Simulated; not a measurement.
**Mo (Im-3m): ballistic conductance**

Aim: how many channels does Mo (Im-3m) offer at the Fermi level, and how does that depend on direction?

Method: plane-wave DFT, PBE, PAW files; ballistic transport by layer matching (Landauer), zero bias.

### Step 1. Starting point

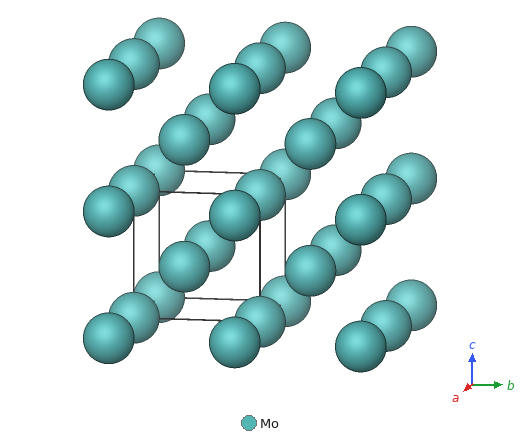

The starting structure, seen slightly off an axis (molybdenum teal). 2×2×2 cells are drawn. This picture shows the conventional cell, with its axes. Some periodic images of atoms are drawn too.

Coordinates:

```cif
data_structure
_symmetry_space_group_name_H-M 'Im-3m'
_symmetry_Int_Tables_number 229
_cell_length_a 3.1470
_cell_length_b 3.1470
_cell_length_c 3.1470
_cell_angle_alpha 90.000
_cell_angle_beta 90.000
_cell_angle_gamma 90.000
_cell_volume 31.17
loop_
_atom_site_label
_atom_site_type_symbol
_atom_site_symmetry_multiplicity
_atom_site_Wyckoff_symbol
_atom_site_fract_x
_atom_site_fract_y
_atom_site_fract_z
_atom_site_occupancy
Mo1 Mo 2 a 0.00000 0.00000 0.00000 1
```

### Step 2. Ground state

A single point of the primitive cell comes first: the pressure and the density of states show where the cell and the Fermi level stand, and the states by energy give velocity sums over the whole Fermi surface.

Contents of input.yaml:

```yaml
crystal:
  lattice:
    - [-1.5735, 1.5735, 1.5735]
    - [1.5735, -1.5735, 1.5735]
    - [1.5735, 1.5735, -1.5735]
  atoms:
    - { symbol: Mo, position: [0.0, 0.0, 0.0] }
hamiltonian:
  xc: pbe
scf:
  occupations: { method: fermi_dirac, width: 0.1 }
kpoints:
  mp_grid: { grid: [18, 18, 18] }
output:
  states_by_energy: { minimum_broadening: 0.025 }
  dos: { projected: false, e_range: [-8, 6], de: 0.05 }
  forces: true
  stress: true
```

On the command line:

```console
$ dft run input.yaml --threads 8 --pin off --max-ram 14336MiB --backend cpu --events-out ev --progress --plain --runs-dir out
```

Numbers of over 12 decimals in the logs are rounded to 6 here.

The program printed:

```text
Engine: dft, aarch64-unknown-linux-gnu
Pseudopotentials: kind: paw
Pseudopotential: Mo, paw, valence charge 14, recommended cutoff 420 eV (normal), Mo.paw
Functional definition: PBE
  parameter kappa = 0.804
  parameter beta = 0.066725
  exchange = pbe_x(kappa = kappa, mu = beta*pi^2/3)
  correlation = pbe_c(beta = beta)
Crystal: 1 atoms, lattice volume = 15.583 Å³
Basis set: ecut = 420 eV, 321 PW (Γ), exchange–correlation on 40×40×40 points (8 copies of the dense FFT grid, shifted against one another)
Bands: 11, of which v1, the nominal top of the filled ones, is band 7 counted from 1 (6 counted from 0)
Symmetry: 48 space group operations
Space group: Im-3m (ITA 229), of the structure as read, at distance tolerance 2.5e-5 Å
k-points: 195 of 5832
Non-local potential: Mo, projectors of the file, l = 0: 3, l = 1: 2, l = 2: 2, l = 3: 1
PAW form: soft (Blöchl's): semilocal exchange-correlation on the pseudo side does not see the compensation charge
PAW one-centre angular grid: Mo, 590 points (default); XC on 64 Gauss nodes
Initial density: superposition of atomic densities (neutral atoms: chi_scale 0, normalization atom), corrected by the library's trained network
Initial wavefunctions: pseudopotential atomic-orbital guess
Functional: x = pbe(κ = 0.804, μ = 0.219515), c = pbe(β = 0.066725)
SCF iter   1: F=—  HF=-4956.028088 eV  |F-HF|=—  |Δ(HF+E_count)|=         —  Δρ=2.87e-3  dr2=6.19e-4  ethr=1.77e-3  ⟨swp⟩=5.0  Hψ=12515  notcnv=0
preconditioner: auto → none  [metal: Δε(μ)=0.018 eV  Ē_g=8.358 eV  σ=0.100 eV  W_gap=0.04  n_scr=0 (ndim 8)  ℏωp=23.0 eV  f_vac=0.000  D(μ)=0.65/eV (n_scr^D=0)]
SCF iter   2: F=—  HF=-4956.028030 eV  |F-HF|=—  |Δ(HF+E_count)|=   5.81e-5  Δρ=1.41e-3  dr2=1.15e-4  ethr=4.42e-6  ⟨swp⟩=2.6  Hψ=4704  notcnv=0
SCF iter   3: F=—  HF=-4956.028044 eV  |F-HF|=—  |Δ(HF+E_count)|=   1.39e-5  Δρ=2.98e-4  dr2=1.05e-5  ethr=8.23e-7  ⟨swp⟩=2.0  Hψ=3506  notcnv=0
SCF iter   4: F=—  HF=-4956.028041 eV  |F-HF|=—  |Δ(HF+E_count)|=   2.39e-6  Δρ=5.96e-5  dr2=1.94e-7  ethr=7.48e-8  ⟨swp⟩=2.3  Hψ=2918  notcnv=0
iter 5 did not close the SCF: its close was put off for the readings that it lacked (scf_convergence_deferred on its scf_iter line)
SCF iter   5: F=-4956.028041 eV  HF=-4956.028041 eV  |F-HF|=2.47e-8  |Δ(HF+E_count)|=   1.91e-9  Δρ=2.40e-5  dr2=3.46e-8  ethr=1.38e-9  ⟨swp⟩=2.0  Hψ=3513  notcnv=0
SCF iter   6: F=-4956.028041 eV  HF=-4956.028041 eV  |F-HF|=2.68e-9  |Δ(HF+E_count)|=   1.22e-8  Δρ=8.67e-6  dr2=3.93e-9  ethr=2.47e-10  ⟨swp⟩=2.0  Hψ=7166  notcnv=0
SCF 1 converged in 6 iterations: F = -4956.028041 eV  dr2 = 3.93e-9
  greatest PAW one-centre occupation: 0.998 electrons in one spin orbital (limit 2), on the Mo atom at site 0 (counted from 0), in its partial waves of l = 0
NSCF: frozen V_eff on 8 k-points
SCF converged after 6 iterations
Free energy (F): -4956.028041 eV
Harris-Foulkes:  -4956.028041 eV  (|F-HF|=2.68e-9)
Internal energy: -4956.006084 eV  (E = F + TS)
E sigma→0 (E₀):  -4956.017063 eV
Entropy (-TS):   -0.021958 eV (-21.958 meV/atom)
Fermi energy:    21.191867 eV
--- Per-component energies (eV) ---
  E_band       = -53.812332
  E_kinetic    = 441.215947
  E_local      = -781.612622  (includes V_loc(G=0)·N_el)
  E_nonlocal   = 142.636975
  E_hartree    = 258.572981
  E_xc         = -183.687622
  E_vxc        = -229.278388  (∫ρ·V_xc dr)
  E_paw        = -3201.241156  (= ΣΔE_a)
  E_vpaw       = -143.918897  (= ΣTr[D̂ρ^β])
  E_aug_tail   = 0.000041  (compensation charges beyond the density's cutoff)
  E_ewald      = -1631.890628
  E_smearing   = -0.021958  (= −TS)
  E_closure    = -0.000000  (closes the sum)
  Σ components = -4956.028041   (vs F -4956.028041, Δ=0.00e0)
--- Forces (eV/Å), atoms counted from 1 ---
  atom   1  Mo    -0.00000000     0.00000000     0.00000000
  max |Σ_I F_I| component: 6.16e-32 eV/Å
--- Stress (GPa, compression-positive) ---
        3.570035       0.000000      -0.000000
       -0.000000       3.570035      -0.000000
        0.000000       0.000000       3.570035
  P = ⅓ Tr σ = 3.5700 GPa (35.700 kbar)
--- Band table (eV; the first three rows and the last of 195) ---
  k-point 0: bands = [... 3 lower, -13.3526, 13.9438, 19.8121, 19.8121, 19.8121, 22.8468, 22.8468, 35.8789]
  k-point 1: bands = [... 3 lower, -13.3529, 14.0813, 19.7343, 19.7999, 19.9410, 22.7304, 22.8487, 35.9820]
  k-point 2: bands = [... 3 lower, -13.3539, 14.4737, 19.5182, 19.7457, 20.3225, 22.4740, 22.8599, 36.2299]
  k-point 194: bands = [... 3 lower, -14.3261, 15.7232, 15.7232, 25.1758, 25.1758, 25.1758, 30.2559, 30.2559]
```

Elapsed: 33 s, on 8 threads of Arm Neoverse N1, shared host; peak memory 0.84 GiB; 4 min of CPU time.

Numbers from this step:

- free energy: -4956.0280 eV
- energy at zero smearing: -4956.0171 eV
- Fermi energy: 21.19 eV
- pressure: 3.570 GPa

The density of states has structure finer than the step of the table below, so its rows give means over 0.5 eV, whole bins alone (the curve runs from -8 to 2.4 eV). Peaks (eV: height): -4.05: 1.53, -3.00: 2.51, -1.70: 2.66, 1.70: 1.77.

Cut short of the highest computed levels, where the bands run out. Density of states against energy, zero at the Fermi level; means over each step:

```
energy (eV)  density of states (states/eV a cell)
       -7.5                                5.4e-6
       -7.0                                0.0258
       -6.5                                0.0590
       -6.0                                0.0913
       -5.5                                 0.180
       -5.0                                 0.861
       -4.5                                  1.29
       -4.0                                  1.45
       -3.5                                 0.869
       -3.0                                  1.91
       -2.5                                  1.04
       -2.0                                  1.25
       -1.5                                  1.59
       -1.0                                 0.597
       -0.5                                 0.508
        0.0                                 0.600
        0.5                                 0.986
        1.0                                  1.26
        1.5                                  1.42
        2.0                                  1.47
```

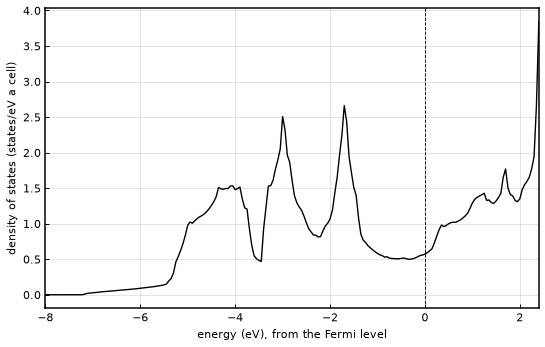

Density of states against energy.

The pressure of 3.6 GPa shows that this functional would expand the cell, by an amount that the stiffness sets; the lattice is kept as given.

### Step 3. Current along the normal of (100)

System of this step: Mo. It takes space group Im-3m (No. 229, cubic). Conventional cell: a = 3.147 Å, b = 3.147 Å, c = 3.147 Å, α = 90.00°, β = 90.00°, γ = 90.00°. Nearest to Mo lie 8 Mo at 2.73 Å. built on the (1 0 0) plane.

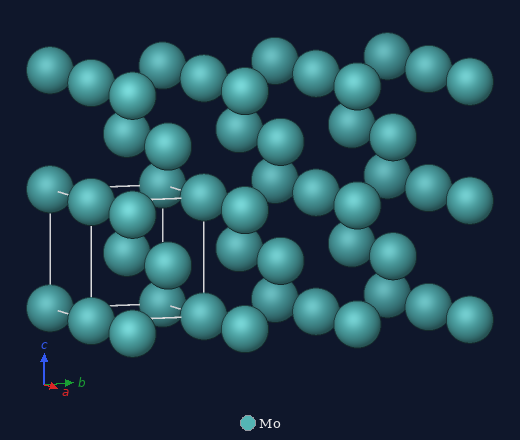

The cell of this step (molybdenum teal). 2×3×2 cells are drawn. Some periodic images of atoms are drawn too.

Contents of input.yaml:

```yaml
crystal:
  lattice:
    - [3.147, 0.0, 0.0]
    - [0.0, 3.147, 0.0]
    - [0.0, 0.0, 3.147]
  atoms:
    - { symbol: Mo, position: [0.0, 0.0, 0.0] }
    - { symbol: Mo, position: [0.5, 0.5, 0.5] }
hamiltonian:
  xc: pbe
scf:
  occupations: { method: fermi_dirac, width: 0.1 }
kpoints:
  mp_grid: { grid: [13, 13, 13] }
output:
  transmission:
    leads: [[0, 0]]
    kmesh: [26, 26]
    e_range: [-0.27, 0.27]
    de: 0.036
```

The program printed:

```text
[...]
Crystal: 2 atoms, lattice volume = 31.167 Å³
Basis set: ecut = 420 eV, 619 PW (Γ)
Bands: 18, of which v1, the nominal top of the filled ones, is band 14 counted from 1 (13 counted from 0)
Symmetry: 96 space group operations
[...]
k-points: 84 of 2197
[...]
SCF iter   1: F=—  HF=-9912.059621 eV  |F-HF|=—  |Δ(HF+E_count)|=         —  Δρ=2.69e-3  dr2=1.06e-3  ethr=1.77e-3  ⟨swp⟩=5.2  Hψ=6661  notcnv=0
[...]
SCF iter   6: F=-9912.059568 eV  HF=-9912.059568 eV  |F-HF|=2.93e-8  |Δ(HF+E_count)|=   1.59e-7  Δρ=1.41e-5  dr2=3.42e-8  ethr=3.57e-10  ⟨swp⟩=2.0  Hψ=3032  notcnv=0
SCF 1 converged in 6 iterations: F = -9912.059568 eV  dr2 = 3.42e-8
[...]
transmission: 66 of 630 steps passed
transmission: 126 of 630 steps passed
[...]
transmission: 630 of 630 steps passed
SCF converged after 6 iterations
Free energy (F): -9912.059568 eV
[...]
Internal energy: -9912.017473 eV  (E = F + TS)
E sigma→0 (E₀):  -9912.038520 eV
Entropy (-TS):   -0.042096 eV (-21.048 meV/atom)
Fermi energy:    21.192556 eV
[...]
--- Band table (eV; the first three rows and the last of 84) ---
  k-point 0: bands = [... 10 lower, 15.7238, 19.8135, 19.8135, 19.8135, 22.8480, 22.8480, 25.1776, 25.1776]
  k-point 1: bands = [... 10 lower, 15.8391, 19.8046, 19.8046, 19.8714, 22.6709, 22.9096, 24.7977, 24.7977]
  k-point 2: bands = [... 10 lower, 16.1652, 19.7898, 19.7898, 20.0438, 22.1794, 23.0874, 23.9589, 23.9589]
  k-point 83: bands = [... 10 lower, 18.3463, 18.7581, 18.7581, 18.9052, 23.6121, 23.6121, 23.6129, 23.6129]
--- Transmission ---
  basis      : 89 plane waves across, 6 finite elements along
  points     : 105, standing for a mesh of 26 x 26
  filling    : by the input's occupations and mesh, since the crystals that have channels conduct as metals do. If one of these is a semiconductor, that mesh has misplaced its level
  energies   : 16 from -0.270000 to 0.270000 eV about the Fermi level, 0.036000 eV apart; the leads are filled to 0.000000 eV, and channels, transmission and decay are at 0.018000 eV
  crystal 0  : Mo2, at the sites [0, 0], period 3.1470 Å: whole cells are its period
    offset         : up to 0.0000 Å between an atom of the period and one for which it stands
    filled         : 13.9 meV under the level at which it is neutral
    channels       : 1.606509e0 a spin
    conductance    : 1.2651e15 S/m² at 300 K; may be off by some 0.0 % by where its bands' edges are placed, 4.6 % from the k-mesh, 0.1 % from the distance to neutral
    slowest decay  : 0.0038 /Å at (0.2308, 0.1923)
```

Run time: 69 s. Hardware: 8 threads; peak memory 0.35 GiB.

This step gave:

```yaml
free_energy: -9912.0596 eV
energy_at_zero_smearing: -9912.0385 eV
cell_area: 9.904 Å²
ballistic_conductance_of_the_lead: 1.27e15 S/m²
estimated_errors_of_the_lead_s_conductance: 0, 4.6, 0.1 % (band edges, k-mesh, distance from neutral)
lead_conductance_per_cell: 1.617 G₀
```

Per spin. Table of open channels, zone mean, lead by energy, zero at the Fermi level:

```
energy (eV)  open channels, zone mean, lead
     -0.270                            1.54
     -0.234                            1.58
     -0.198                            1.59
     -0.162                            1.62
     -0.126                            1.60
     -0.090                            1.61
     -0.054                            1.62
     -0.018                            1.60
      0.018                            1.61
      0.054                            1.59
      0.090                            1.68
      0.126                            1.70
      0.162                            1.80
      0.198                            1.91
      0.234                            1.91
      0.270                            2.05
```

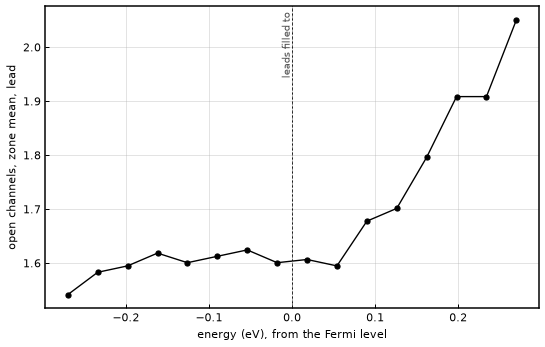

Open channels, zone mean, lead, plotted against energy.

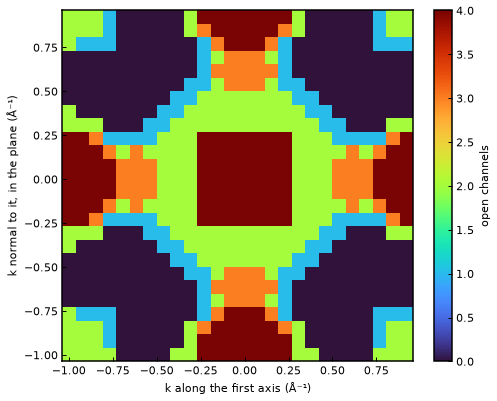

Open channels over k1 and k2. At -0.0180 eV from the Fermi level (the log's summary may quote the solved energy on the other side of it).

K parallel (0, 0); listed up to 1.5 Å⁻¹. Im kz of the slowest decaying states against energy, zero at the Fermi level:

```
energy (eV)  decay 1 (Å⁻¹)  decay 2 (Å⁻¹)  decay 3 (Å⁻¹)
     -0.270          0.443          0.718          0.783
     -0.234          0.443          0.723          0.777
     -0.198          0.444          0.727          0.770
     -0.162          0.445          0.731          0.763
     -0.126          0.445          0.736          0.756
     -0.090          0.446          0.740          0.750
     -0.054          0.447          0.743          0.743
     -0.018          0.447          0.736          0.747
      0.018          0.448          0.728          0.751
      0.054          0.448          0.721          0.754
      0.090          0.449          0.714          0.758
      0.126          0.449          0.706          0.761
      0.162          0.450          0.699          0.764
      0.198          0.450          0.691          0.767
      0.234          0.451          0.684          0.770
      0.270          0.451          0.676          0.773
```

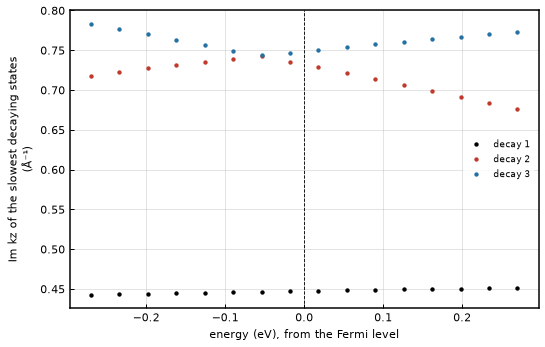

Im kz of the slowest decaying states, plotted against energy.

The program's largest error estimate for it is 4.6 %, from the k-mesh.

By hand: G/A = G0 N/A = 7.748×10⁻⁵ S × 1.617 / 9.904×10⁻²⁰ m² = 1.27×10¹⁵ S/m², with N the thermal mean of the channels per spin.

### Step 4. Current along the normal of (110)

The cell is set up so that its first two vectors span the (110) plane. A perfect crystal passes every channel, so the count of right-moving states at the Fermi level is the result.

This run holds the same structure in another cell (a 3.147 → 2.725 Å, b 3.147 → 2.725 Å, c 3.147 → 4.451 Å, γ 90.0 → 109.5°).

Contents of input.yaml:

```yaml
crystal:
  lattice:
    - [2.7253819457, 0.0, 0.0]
    - [-0.9084606486, 2.5695147402, 0.0]
    - [0.0, 0.0, 4.4505300808]
  atoms:
    - { symbol: Mo, position: [0.0, 0.0, 0.0] }
    - { symbol: Mo, position: [0.5, 0.5, 0.5] }
hamiltonian:
  xc: pbe
scf:
  occupations: { method: fermi_dirac, width: 0.1 }
kpoints:
  mp_grid: { grid: [15, 15, 9] }
output:
  transmission:
    leads: [[0, 0]]
    kmesh: [32, 32]
    e_range: [-0.27, 0.27]
    de: 0.036
```

The program printed:

```text
[...]
Crystal: 2 atoms, lattice volume = 31.167 Å³
Basis set: ecut = 420 eV, 633 PW (Γ)
Bands: 18, of which v1, the nominal top of the filled ones, is band 14 counted from 1 (13 counted from 0)
Symmetry: 16 space group operations
[...]
k-points: 320 of 2025
[...]
SCF iter   1: F=—  HF=-9912.058757 eV  |F-HF|=—  |Δ(HF+E_count)|=         —  Δρ=2.67e-3  dr2=1.13e-3  ethr=1.77e-3  ⟨swp⟩=5.1  Hψ=25645  notcnv=0
[...]
SCF iter   6: F=-9912.058607 eV  HF=-9912.058607 eV  |F-HF|=3.38e-8  |Δ(HF+E_count)|=   1.48e-7  Δρ=1.50e-5  dr2=3.95e-8  ethr=3.57e-10  ⟨swp⟩=2.0  Hψ=11547  notcnv=0
SCF 1 converged in 6 iterations: F = -9912.058607 eV  dr2 = 3.95e-8
[...]
transmission: 224 of 2184 steps passed
transmission: 440 of 2184 steps passed
[...]
transmission: 2184 of 2184 steps passed
SCF converged after 6 iterations
Free energy (F): -9912.058607 eV
[...]
Internal energy: -9912.016384 eV  (E = F + TS)
E sigma→0 (E₀):  -9912.037496 eV
Entropy (-TS):   -0.042223 eV (-21.112 meV/atom)
Fermi energy:    21.165690 eV
[...]
--- Band table (eV; the first three rows and the last of 320) ---
  k-point 0: bands = [... 10 lower, 17.7697, 19.8103, 19.8121, 19.8147, 22.8115, 22.8465, 22.8470, 22.8792]
  k-point 1: bands = [... 10 lower, 17.8199, 19.7369, 19.7998, 19.9393, 22.3096, 22.7307, 22.8484, 22.9856]
  k-point 2: bands = [... 10 lower, 17.9675, 19.5207, 19.7452, 20.3207, 21.4318, 22.4745, 22.8596, 22.8717]
  k-point 319: bands = [... 10 lower, 17.4193, 18.2909, 19.8910, 20.9840, 21.3609, 21.7763, 25.3493, 25.4874]
--- Transmission ---
  basis      : 63 plane waves across, 8 finite elements along
  points     : 273, standing for a mesh of 32 x 32
[...]
crystal 0  : Mo2, at the sites [0, 0], period 4.4505 Å: whole cells are its period
[...]
filled         : 42.9 meV under the level at which it is neutral
    channels       : 1.085938e0 a spin
[...]
slowest decay  : 0.0333 /Å at (0.3125, 0.2812)
```

The job ended after 80 s (8 threads; peak memory 0.41 GiB; 6.2 min of CPU time).

Numbers from this step:

```
free energy                                : -9912.0586 eV
energy at zero smearing                    : -9912.0375 eV
Fermi energy                               : 21.17 eV
cell area                                  : 7.003 Å²
ballistic conductance of the lead          : 1.20e15 S/m²
estimated errors of the lead's conductance : 0, 5.6, 0.4 % (band edges, k-mesh, distance from neutral)
lead conductance per cell                  : 1.088 G₀
```

Per spin. Open channels, zone mean, lead against energy, zero at the Fermi level:

```
energy (eV)  open channels, zone mean, lead
     -0.270                            1.00
     -0.234                            1.01
     -0.198                            1.02
     -0.162                            1.08
     -0.126                            1.08
     -0.090                            1.07
     -0.054                            1.08
     -0.018                            1.09
      0.018                            1.09
      0.054                            1.11
      0.090                            1.09
      0.126                            1.10
      0.162                            1.14
      0.198                            1.20
      0.234                            1.26
      0.270                            1.36
```

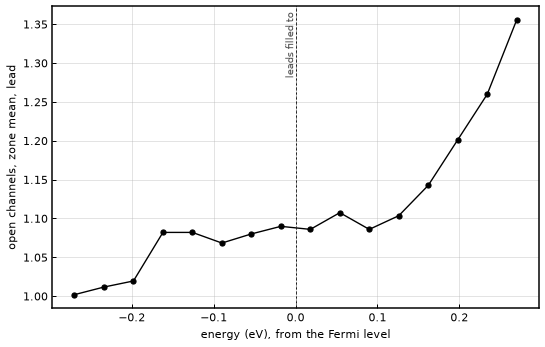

Open channels, zone mean, lead against energy.

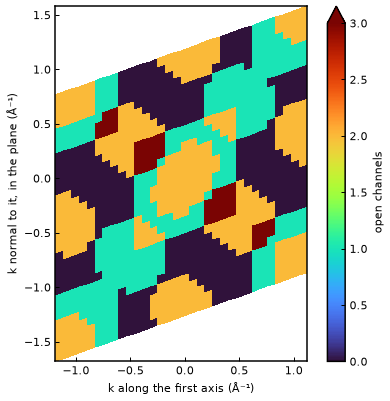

Open channels over k1 and k2. At -0.0180 eV from the Fermi level (the log's summary may quote the solved energy on the other side of it).

K parallel (0, 0); listed up to 1.5 Å⁻¹. Table of Im kz of the slowest decaying states by energy, zero at the Fermi level:

```
energy (eV)  decay 1 (Å⁻¹)  decay 2 (Å⁻¹)  decay 3 (Å⁻¹)
     -0.270          0.428          0.513           1.03
     -0.234          0.425          0.519           1.02
     -0.198          0.423          0.526           1.02
     -0.162          0.421          0.532           1.01
     -0.126          0.418          0.538           1.01
     -0.090          0.415          0.544           1.00
     -0.054          0.412          0.550          0.995
     -0.018          0.408          0.555          0.989
      0.018          0.405          0.561          0.983
      0.054          0.401          0.566          0.977
      0.090          0.397          0.571          0.971
      0.126          0.392          0.576          0.964
      0.162          0.388          0.581          0.958
      0.198          0.383          0.586          0.951
      0.234          0.378          0.591          0.945
      0.270          0.372          0.595          0.938
```

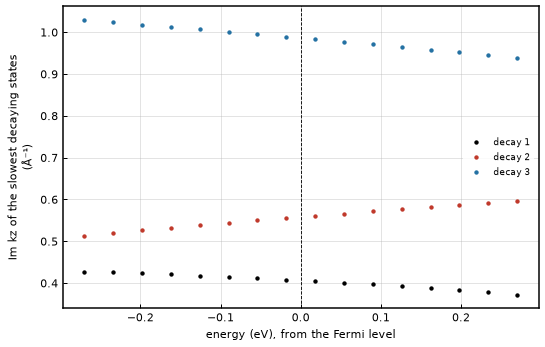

Im kz of the slowest decaying states, plotted against energy.

The ballistic conductance of the lead is 1.2e15 S/m², 4.8 % under the 1.3e15 S/m² of the last finished run, within the error estimates, leads' steps apart, of 4.6 and 5.6 %.

[end of part 1 of 3]

[Logs are printed without paths, hosts, clocks, repeated set-up lines and the standing remarks that a program may print on its own settings, such as how far it seeks lower states.]

[Hosts, paths, dates, database ids (printed as entryN), source tags and the programs' standing remarks are cut or masked in the printed files.]
